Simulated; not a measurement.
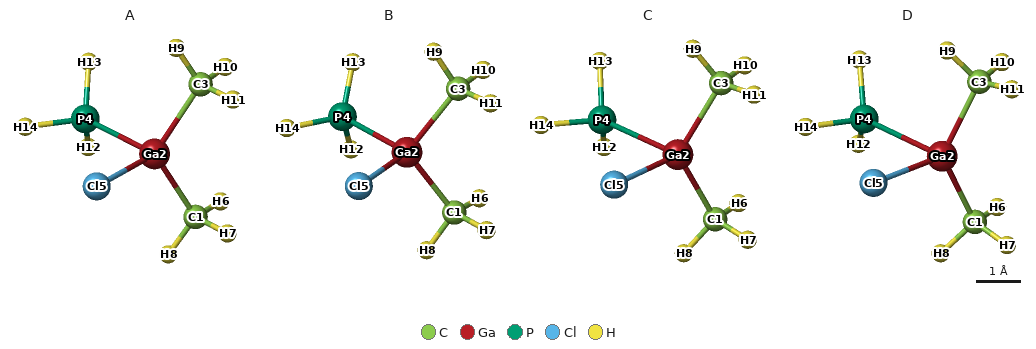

4 geometries from one relaxation of C$_{2}$H$_{9}$ClGaP (coarse preliminary run), in shuffled order. A ball-and-stick model, seen at a tilt.

The start comes from a force field.

Theory: RKS PBE-D4/def2-SVP. Settings: force threshold 0.03 eV/Å; at most 200 steps.

> Put them in the order of the run, from the start to the converged end.

B, A, C, D. They are steps 0, 1, 2, 7, at +102.1 kJ/mol, +21.2 kJ/mol, +4.52 kJ/mol relative to the last. Over 7 geometry steps the energy falls by 102.1 kJ/mol. Largest force component: 3.4 eV/Å at the start, 0.017 eV/Å at the end. The atom that moves furthest after the best rigid fit is Ga2 (0.46 Å). By element the largest moves are Ga 0.46 Å, H 0.38 Å, C 0.23 Å, Cl 0.14 Å, P 0.11 Å. Among the contacts that change: Ga2–P4 2.277 → 2.664 Å, P4–H13 1.307 → 1.433 Å, P4–H14 1.376 → 1.429 Å, C1–H7 1.155 → 1.110 Å. Bond angles that change, for instance: C1–Ga2–C3 108.5° → 128.6°, H13–P4–H14 114.8° → 97.6°, P4–Ga2–Cl5 108.8° → 92.1°. Cost: 19 s on 4 threads of Arm Neoverse V2, on a shared host.
